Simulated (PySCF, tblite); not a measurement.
# C₅H₅ClNPS: a rotation path, then NMR shifts on frames, part 2 of 2

tblite 0.8.0 and PySCF 2.14.0. Atoms count from 0.

## 5. Shielding tensors: image 4, PBE0/pcSseg-1

Job settings and geometry (Å):

```
{"job": {"kind": "nmr", "xc": "PBE0", "basis": "pcSseg-1", "pop": false}, "charge": 0, "multiplicity": 1}
C     -2.627800    -0.572600     0.337500
S     -1.564600    -1.221500    -0.989100
C     -0.005400    -0.508500    -0.442300
C      0.352300     0.737500    -0.921200
C      1.555500     1.335700    -0.576500
N      2.467500     0.798900     0.213700
C      2.301300    -0.368000     0.766300
Cl     3.605600    -0.909100     1.763100
P      0.949200    -1.489000     0.640600
H     -2.575800     0.512200     0.345900
H     -2.315000    -0.983600     1.293800
H     -3.635100    -0.897900     0.099800
H     -0.322800     1.253400    -1.588900
H      1.814300     2.312100    -0.964800
```

Level: GIAO PBE0/pcSseg-1 NMR shielding, non-relativistic, gas phase.

Output:

```text
coarse grid: 14464 points
cycle   1  E = -1447.1284048739  dE =  1.497e+00  |g| = 3.803e-01  |ddm| = 4.009e+00
cycle   2  E = -1447.0930335223  dE =  3.537e-02  |g| = 5.601e-01  |ddm| = 8.572e-01
cycle   3  E = -1447.1632091705  dE = -7.018e-02  |g| = 8.891e-02  |ddm| = 5.166e-01
cycle   4  E = -1447.1648457246  dE = -1.637e-03  |g| = 4.820e-02  |ddm| = 1.529e-01
cycle   5  E = -1447.1654403373  dE = -5.946e-04  |g| = 1.461e-02  |ddm| = 6.012e-02
cycle   6  E = -1447.1654872061  dE = -4.687e-05  |g| = 5.214e-03  |ddm| = 2.110e-02
cycle   7  E = -1447.1654935245  dE = -6.318e-06  |g| = 1.994e-03  |ddm| = 7.015e-03
final grid: 129312 points
cycle   8  E = -1447.2196977137  dE = -2.739e-05  |g| = 9.774e-03  |ddm| = 3.182e-02
cycle   9  E = -1447.2196630606  dE =  3.465e-05  |g| = 1.478e-02  |ddm| = 2.454e-02
cycle  10  E = -1447.2197198270  dE = -5.677e-05  |g| = 2.167e-03  |ddm| = 1.813e-02
cycle  11  E = -1447.2197210497  dE = -1.223e-06  |g| = 6.393e-04  |ddm| = 3.186e-03
cycle  12  E = -1447.2197211534  dE = -1.037e-07  |g| = 1.975e-04  |ddm| = 8.255e-04
cycle  13  E = -1447.2197211630  dE = -9.656e-09  |g| = 5.324e-05  |ddm| = 2.477e-04
cycle  14  E = -1447.2197211637  dE = -6.726e-10  |g| = 2.074e-05  |ddm| = 7.449e-05
converged SCF energy = -1447.2197211637

GIAO shielding tensors (ppm)
atom      isotropic    diamagn.    paramagn.     s11        s22        s33       span
  0 C      153.790     249.953     -96.163    133.384    144.252    183.733     50.348
  1 S      463.905    1056.321    -592.416    318.018    359.853    713.845    395.826
  2 C      -14.451     265.497    -279.947   -180.070    -20.172    156.890    336.960
  3 C       49.465     254.945    -205.481    -57.215     47.187    158.423    215.638
  4 C       34.399     251.321    -216.921    -54.770     19.409    138.558    193.328
  5 N      -91.334     328.402    -419.736   -391.282   -156.972    274.254    665.536
  6 C      -13.708     261.762    -275.469   -163.898     35.327     87.448    251.345
  7 Cl     560.187    1144.470    -584.283    290.843    455.620    934.097    643.255
  8 P       85.601     966.807    -881.206   -154.543    -53.983    465.329    619.873
  9 H       29.274      30.595      -1.321     24.315     28.215     35.293     10.979
 10 H       29.239      29.724      -0.486     24.201     28.450     35.065     10.864
 11 H       29.382      28.153       1.229     25.012     25.402     37.731     12.719
 12 H       23.811      32.479      -8.668     20.210     21.895     29.327      9.117
 13 H       22.909      28.919      -6.010     18.198     23.630     26.898      8.700
```

It took 88 s on 1 thread, shared host.

In short: δ C2 201.4, C6 200.6, C4 152.5, C3 137.5, H13 8.81, H12 7.91 ppm.

## 6. Shielding tensors: image 6, PBE0/pcSseg-1

Job settings and geometry (Å):

```
{"job": {"kind": "nmr", "xc": "PBE0", "basis": "pcSseg-1", "pop": false}, "charge": 0, "multiplicity": 1}
C     -2.671800    -0.363900     0.080500
S     -1.456900    -1.597400    -0.481700
C      0.070000    -0.735300    -0.213200
C      0.210100     0.596600    -0.573800
C      1.378200     1.302400    -0.348100
N      2.470500     0.814600     0.215200
C      2.541800    -0.430300     0.589900
Cl     4.032300    -0.901300     1.325000
P      1.337400    -1.706800     0.511300
H     -2.582800     0.554900    -0.487800
H     -2.520000    -0.180400     1.140200
H     -3.647700    -0.806800    -0.086200
H     -0.607700     1.109300    -1.058700
H      1.446100     2.343900    -0.634700
```

With the program's defaults for keys left out, this is: GIAO PBE0/pcSseg-1 NMR shielding, non-relativistic, gas phase.

Output:

```text
coarse grid: 14464 points
cycle   1  E = -1447.1292541295  dE =  1.520e+00  |g| = 3.796e-01  |ddm| = 4.015e+00
cycle   2  E = -1447.0975652627  dE =  3.169e-02  |g| = 5.495e-01  |ddm| = 8.352e-01
cycle   3  E = -1447.1636085055  dE = -6.604e-02  |g| = 8.817e-02  |ddm| = 4.971e-01
cycle   4  E = -1447.1653302966  dE = -1.722e-03  |g| = 4.313e-02  |ddm| = 1.552e-01
cycle   5  E = -1447.1658112439  dE = -4.809e-04  |g| = 1.389e-02  |ddm| = 5.626e-02
cycle   6  E = -1447.1658558365  dE = -4.459e-05  |g| = 4.493e-03  |ddm| = 1.928e-02
cycle   7  E = -1447.1658602149  dE = -4.378e-06  |g| = 2.007e-03  |ddm| = 6.632e-03
final grid: 129312 points
cycle   8  E = -1447.2206317481  dE = -2.738e-05  |g| = 1.042e-02  |ddm| = 3.307e-02
cycle   9  E = -1447.2205873512  dE =  4.440e-05  |g| = 1.627e-02  |ddm| = 2.717e-02
cycle  10  E = -1447.2206572660  dE = -6.991e-05  |g| = 2.237e-03  |ddm| = 2.027e-02
cycle  11  E = -1447.2206585818  dE = -1.316e-06  |g| = 6.708e-04  |ddm| = 3.231e-03
cycle  12  E = -1447.2206586963  dE = -1.145e-07  |g| = 2.055e-04  |ddm| = 9.177e-04
cycle  13  E = -1447.2206587069  dE = -1.064e-08  |g| = 6.286e-05  |ddm| = 2.739e-04
cycle  14  E = -1447.2206587078  dE = -9.522e-10  |g| = 2.453e-05  |ddm| = 8.607e-05
converged SCF energy = -1447.2206587078

GIAO shielding tensors (ppm)
atom      isotropic    diamagn.    paramagn.     s11        s22        s33       span
  0 C      162.236     251.438     -89.202    142.168    157.823    186.716     44.548
  1 S      456.995    1055.956    -598.961    257.653    429.315    684.018    426.365
  2 C      -16.082     266.233    -282.316   -169.749    -30.589    152.091    321.839
  3 C       59.216     256.802    -197.586    -49.143     50.068    176.723    225.866
  4 C       35.429     250.749    -215.320    -53.651     20.958    138.980    192.630
  5 N      -86.443     328.660    -415.103   -383.805   -144.043    268.520    652.325
  6 C      -11.973     261.044    -273.017   -160.926     36.670     88.336    249.262
  7 Cl     565.130    1144.020    -578.890    303.495    454.068    937.828    634.332
  8 P      108.860     966.289    -857.430   -108.085    -34.365    469.028    577.114
  9 H       28.768      31.309      -2.541     23.113     28.078     35.113     12.000
 10 H       29.201      30.331      -1.131     24.446     27.481     35.676     11.230
 11 H       29.483      28.202       1.281     24.619     26.332     37.498     12.879
 12 H       24.345      33.901      -9.556     20.332     22.459     30.244      9.912
 13 H       23.122      29.450      -6.328     18.553     23.725     27.087      8.534
```

Wall time 82 s (1 thread, shared host).

This run: δ C2 203.0, C6 198.9, C4 151.5, C3 127.7, H13 8.60, H12 7.37 ppm.

## 7. Shielding tensors: image 8, PBE0/pcSseg-1

Job settings and geometry (Å):

```
{"job": {"kind": "nmr", "xc": "PBE0", "basis": "pcSseg-1", "pop": false}, "charge": 0, "multiplicity": 1}
C     -2.730900    -0.350200    -0.198300
S     -1.458100    -1.598700     0.156500
C      0.063300    -0.717400     0.141500
C      0.154700     0.634100    -0.157300
C      1.363000     1.310300    -0.159500
N      2.544400     0.783100     0.105800
C      2.663600    -0.480200     0.404300
Cl     4.274700    -1.013800     0.721400
P      1.447400    -1.732800     0.543500
H     -2.598400     0.046200    -1.200400
H     -2.700700     0.436200     0.549700
H     -3.675600    -0.881400    -0.134800
H     -0.732600     1.197500    -0.401100
H      1.384600     2.366600    -0.393300
```

Method: GIAO PBE0/pcSseg-1 NMR shielding, non-relativistic, gas phase.

Output:

```text
coarse grid: 14464 points
cycle   1  E = -1447.1320653312  dE =  1.532e+00  |g| = 3.793e-01  |ddm| = 4.030e+00
cycle   2  E = -1447.1032325331  dE =  2.883e-02  |g| = 5.409e-01  |ddm| = 8.471e-01
cycle   3  E = -1447.1662788721  dE = -6.305e-02  |g| = 8.657e-02  |ddm| = 4.903e-01
cycle   4  E = -1447.1679679054  dE = -1.689e-03  |g| = 3.968e-02  |ddm| = 1.466e-01
cycle   5  E = -1447.1683794182  dE = -4.115e-04  |g| = 1.249e-02  |ddm| = 5.268e-02
cycle   6  E = -1447.1684186481  dE = -3.923e-05  |g| = 3.425e-03  |ddm| = 1.739e-02
cycle   7  E = -1447.1684215300  dE = -2.882e-06  |g| = 1.452e-03  |ddm| = 6.149e-03
final grid: 129312 points
cycle   8  E = -1447.2235835739  dE = -2.576e-05  |g| = 1.203e-02  |ddm| = 3.945e-02
cycle   9  E = -1447.2235107044  dE =  7.287e-05  |g| = 1.980e-02  |ddm| = 3.487e-02
cycle  10  E = -1447.2236192359  dE = -1.085e-04  |g| = 2.517e-03  |ddm| = 2.588e-02
cycle  11  E = -1447.2236209040  dE = -1.668e-06  |g| = 7.452e-04  |ddm| = 3.367e-03
cycle  12  E = -1447.2236210342  dE = -1.302e-07  |g| = 2.251e-04  |ddm| = 1.028e-03
cycle  13  E = -1447.2236210472  dE = -1.296e-08  |g| = 7.729e-05  |ddm| = 3.189e-04
cycle  14  E = -1447.2236210487  dE = -1.505e-09  |g| = 2.692e-05  |ddm| = 9.903e-05
cycle  15  E = -1447.2236210489  dE = -1.746e-10  |g| = 6.572e-06  |ddm| = 2.801e-05
converged SCF energy = -1447.2236210489

GIAO shielding tensors (ppm)
atom      isotropic    diamagn.    paramagn.     s11        s22        s33       span
  0 C      167.924     252.432     -84.507    158.399    162.652    182.721     24.323
  1 S      434.771    1056.161    -621.390    229.151    406.227    668.935    439.784
  2 C      -15.588     266.547    -282.135   -157.793    -40.680    151.710    309.503
  3 C       69.700     256.913    -187.213    -36.493     61.814    183.781    220.273
  4 C       35.226     250.368    -215.142    -53.500     20.243    138.936    192.436
  5 N      -78.819     328.828    -407.647   -363.049   -140.530    267.122    630.171
  6 C      -12.126     260.560    -272.686   -162.892     38.062     88.451    251.343
  7 Cl     566.689    1143.763    -577.073    312.275    448.398    939.395    627.120
  8 P      128.732     966.054    -837.322    -65.528    -22.400    474.125    539.653
  9 H       29.161      30.920      -1.759     24.524     26.643     36.317     11.793
 10 H       29.248      31.121      -1.873     24.677     26.926     36.141     11.463
 11 H       29.298      27.926       1.373     24.075     26.590     37.230     13.156
 12 H       25.059      35.309     -10.250     20.844     23.569     30.765      9.922
 13 H       23.204      29.531      -6.327     18.488     23.794     27.330      8.842
```

Wall time 84 s (1 thread, shared host).

In short: δ C2 202.5, C6 199.1, C4 151.7, C3 117.2, H13 8.51, H12 6.66 ppm.

## 8. Comparing the runs: NMR shifts

Shifts (ppm) of some atoms, chosen among heavy atoms and hydrogens apart, with basis size and wall time:

| frame | C3 | C0 | H12 | H10 | S1 | N5 | P8 | functions | time |
| --- | --- | --- | --- | --- | --- | --- | --- | --- | --- |
| image 0 | 123.9 | 21.3 | 7.26 | 2.65 | 98 | 347.6 | 164.9 | 199 | 97 s |
| image 2 | 129.8 | 26.0 | 7.50 | 3.45 | 64 | 353.6 | 207.1 | 199 | 89 s |
| image 4 | 137.5 | 33.1 | 7.91 | 2.48 | 40 | 359.1 | 232.8 | 199 | 88 s |
| image 6 | 127.7 | 24.7 | 7.37 | 2.52 | 47 | 354.2 | 209.5 | 199 | 82 s |
| image 8 | 117.2 | 19.0 | 6.66 | 2.47 | 69 | 346.5 | 189.6 | 199 | 84 s |

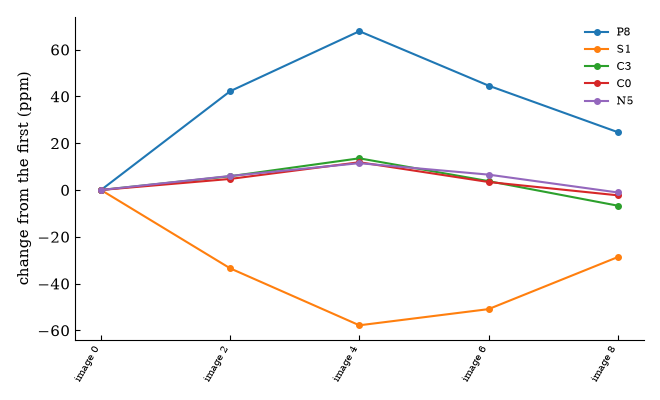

How five of the tabulated atoms move from run to run.

## 9. Outcome

This closing draws on all 2 parts.

```
                                         quantity                                 value
                                          barrier    0.268 eV (6.2 kcal/mol) at image 4
                            end to end (GFN2-xTB)                              0.123 eV
  ¹³C shifts against TMS (PBE0/pcSseg-1, image 0)  204.2, 197.2, 150.0, 123.9, 21.3 ppm
   ¹H shifts against TMS (PBE0/pcSseg-1, image 0)      8.49, 7.26, 2.65, 2.64, 2.57 ppm
  ³³S shifts against CS2 (PBE0/pcSseg-1, image 0)                                98 ppm
  ¹⁵N shifts against NH3 (PBE0/pcSseg-1, image 0)                             347.6 ppm
 ³⁵Cl shifts against HCl (PBE0/pcSseg-1, image 0)                               393 ppm
³¹P shifts against H3PO4 (PBE0/pcSseg-1, image 0)                             164.9 ppm
                         range of the shift of P8                    164.9 to 232.8 ppm
```

What this shows: Along the band the dihedral turns by 177°, and the top (dihedral 90°) lies 6.2 kcal/mol above the start (GFN2-xTB, rough), so at room temperature this motion is fast. The top was not checked by a frequency run. Shifts at one fixed geometry are not the observed spectrum, which averages over the motion. NICS(1)zz of -21 ppm above the planar ring from C2 marks a diatropic (aromatic) ring current. In ppm, P8 moves most: its shift spreads over 67.9 ppm, from 164.9 (image 0) to 232.8 (image 4).
